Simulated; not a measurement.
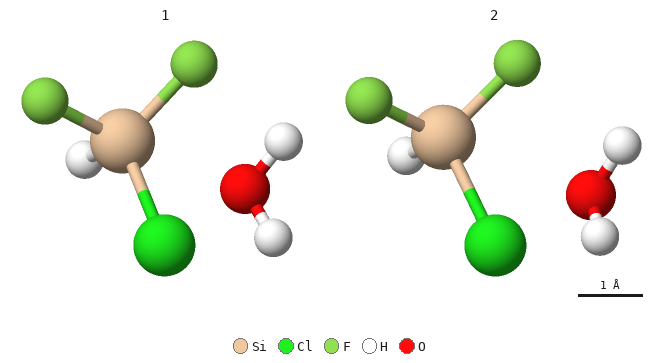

Two geometries of SiH₃OClF₂, drawn at one scale. One is the start of a relaxation, the other its converged end. The picture is a ball-and-stick view, seen at a tilt.

Level of theory: UKS B3LYP-D4/cc-pVDZ. (collinear spin; force threshold 0.03 eV/Å; at most 50 steps)

> Which geometry has the lower energy?

Structure 1 is the relaxed one. The run was meant to prepare an end point of a later path (reaction) calculation, from a guessed geometry; whether the relaxed structure still is that end point isn't judged here. The atom that moves furthest after the best rigid fit is the O atom (0.33 Å). By element the largest moves are O 0.33 Å, H 0.17 Å, F 0.15 Å, Si 0.15 Å, Cl 0.10 Å. Near-neighbour distances that change, for instance: O–Si 3.063 → 2.586 Å, Cl–Si 2.110 → 2.079 Å, F–Si 1.631 → 1.639 Å. Among the angles between lasting bonds that change: F–Si–H 109.4° → 105.9°, F–Si–F 105.8° → 102.5°, Cl–Si–H 113.8° → 116.6°. Over 8 geometry steps the energy falls by 8.08 kJ/mol. Largest force component: 0.63 eV/Å at the start, 0.0085 eV/Å at the end. The run took 31 s on 2 threads of Arm Neoverse V2, on a shared host, peak memory 0.28 GiB.

Limits of the set-up: the start holds two separate molecules, 2.5 Å apart at their closest, whose relative position is a soft coordinate.
